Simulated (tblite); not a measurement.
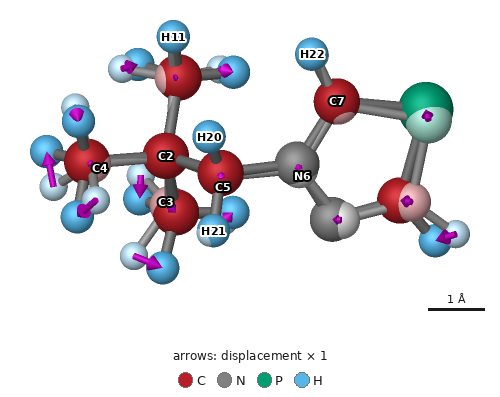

This is a relaxation of C7H13N2P. The starting structure is drawn faded, the final one solid; purple arrows show the displacements, at their true length. The two geometries are superimposed by the best rigid fit.

The picture is a ball-and-stick view, seen at a tilt.

Level of theory: tblite 0.8.0, GFN2-xTB geometry optimisation, gas phase. 

**Atoms of which element are displaced furthest, and by how much?**

Hydrogen: up to 0.68 Å, against 0.25 Å for carbon.

**What did the optimiser do to the structure, and how much energy did it gain?**

The largest move after the best rigid fit is that of an H atom, 0.68 Å. Largest moves by element: H 0.68 Å, C 0.25 Å, P 0.24 Å, N 0.17 Å. Among the contacts that change: C–P 1.570 → 1.758 Å, C–C 1.469 → 1.529 Å, C–C 1.493 → 1.547 Å, C–H 1.126 → 1.093 Å. Bond angles that change, for instance: N–C–H 130.0° → 118.5°, P–C–H 117.8° → 125.7°, C–P–C 92.4° → 85.4°. Among other motions, torsion angles change about C–C by about 35°. After 76 geometry steps the energy has fallen by 172.2 kJ/mol.

The GFN2-xTB geometry optimisation behind this (23 atoms in its input) took 0.59 s of wall time on one thread of Arm Neoverse V2, with a peak memory of 0.18 GiB. The host was shared, so the time is rough.
